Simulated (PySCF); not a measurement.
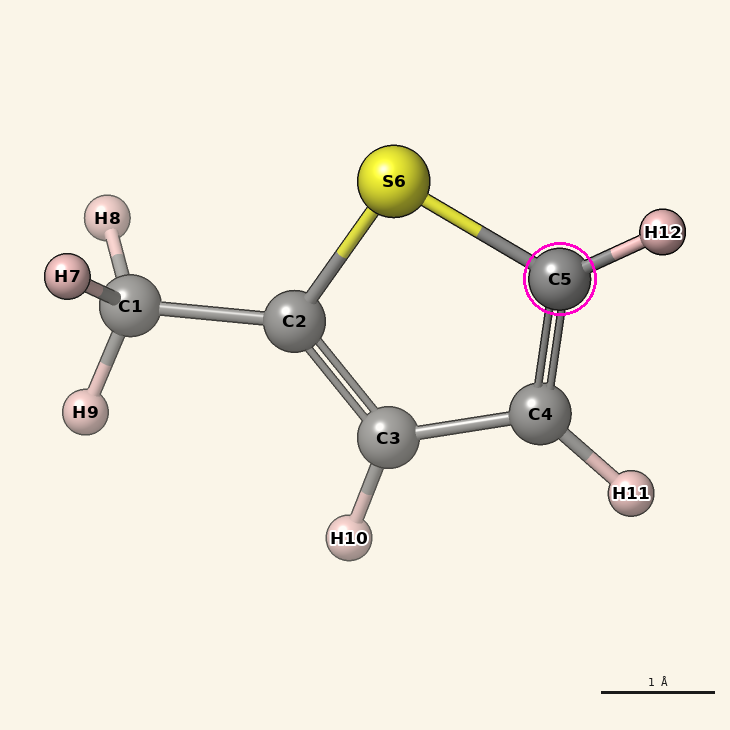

Orthographic view. Distant atoms are faded towards the background colour. Computed geometry: PBE0-D3(BJ)/def2-SVP optimisation. No frequency run is at hand to confirm it as a minimum.

> Name the neighbours of the circled atom.

The circled atom is C5; it is bonded to C4, S6, H12.

> Of C1 and H7, which is nearer the viewer?

H7; the bond to C1 points away from the viewer, so it looks shorter than its 1.10 Å.

> What is the shortest path along bonds from the circled atom to H9?

C5–S6–C2–C1–H9, 4 bonds; through space the two are 4.59 Å apart.

Timing: the PBE0-D3(BJ)/def2-SVP geometry optimisation behind this (12 atoms in its input) needed 27 s of wall time on one thread (processor not recorded).
